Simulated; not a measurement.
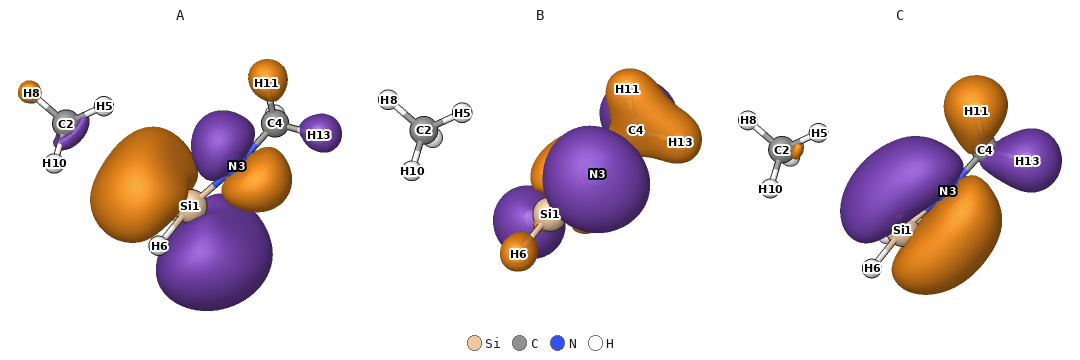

Figure. CH$_{5}$NSi···CH$_{4}$. Three frontier orbitals at ±0.08 Å⁻³ᐟ² (orange and purple are the two phases), in no order.

The product side of a reaction path; geometry: PBE0-D4/def2-TZVP.

Theory: RKS PBE0-D4/def2-TZVPP.

Input file:

```
crystal:
  periodic: [false, false, false]
  atoms:
    - {symbol: Si, position_ang: [0.001529, -0.470422, 1.408059]}
    - {symbol: C, position_ang: [0.072588, 2.474098, -0.507670]}
    - {symbol: N, position_ang: [0.534095, -1.555357, 0.390408]}
    - {symbol: C, position_ang: [-0.020337, -2.438797, -0.578523]}
    - {symbol: H, position_ang: [0.489752, 1.581251, -0.974027]}
    - {symbol: H, position_ang: [0.977894, 0.239232, 2.256292]}
    - {symbol: H, position_ang: [-1.409629, -0.052998, 1.656163]}
    - {symbol: H, position_ang: [0.118645, 3.304683, -1.211780]}
    - {symbol: H, position_ang: [-0.967692, 2.295493, -0.233719]}
    - {symbol: H, position_ang: [0.650452, 2.726778, 0.381753]}
    - {symbol: H, position_ang: [0.406858, -2.226600, -1.566129]}
    - {symbol: H, position_ang: [-1.114569, -2.404371, -0.675016]}
    - {symbol: H, position_ang: [0.260414, -3.472989, -0.346012]}
basis:
  gaussian: {orbitals: def2-TZVPP}
hamiltonian: {xc: pbe0, dispersion: d4}
output: {orbitals: {seedname: orbitals}}
```

Launched as:

```sh
dft run in.yaml --threads 4 --pin off --events-out ev --progress --plain --max-ram 9574MiB
```

Which picture is the HOMO−1, the HOMO and the LUMO?

C is the HOMO−1 (−7.06 eV). By Hirshfeld shares it lies mainly on N3 (about 45 %), Si1 (about 30 %) and C4 (about 10 %); π-bonding across N3–Si1. B is the HOMO (−6.67 eV). By Hirshfeld shares it lies mainly on N3 (about 60 %), Si1 (about 15 %), C4 (about 10 %) and H12 (about 5 %). A is the LUMO (−1.38 eV). By Hirshfeld shares it lies mainly on Si1 (about 55 %) and N3 (about 20 %).

What is the HOMO–LUMO gap?

5.29 eV between the orbital energies.

The PBE0-D4/def2-TZVPP run behind this (13 atoms in its input) took 5.5 s of wall time on 4 threads of AMD EPYC. The host was shared with other jobs. The program was a development build.
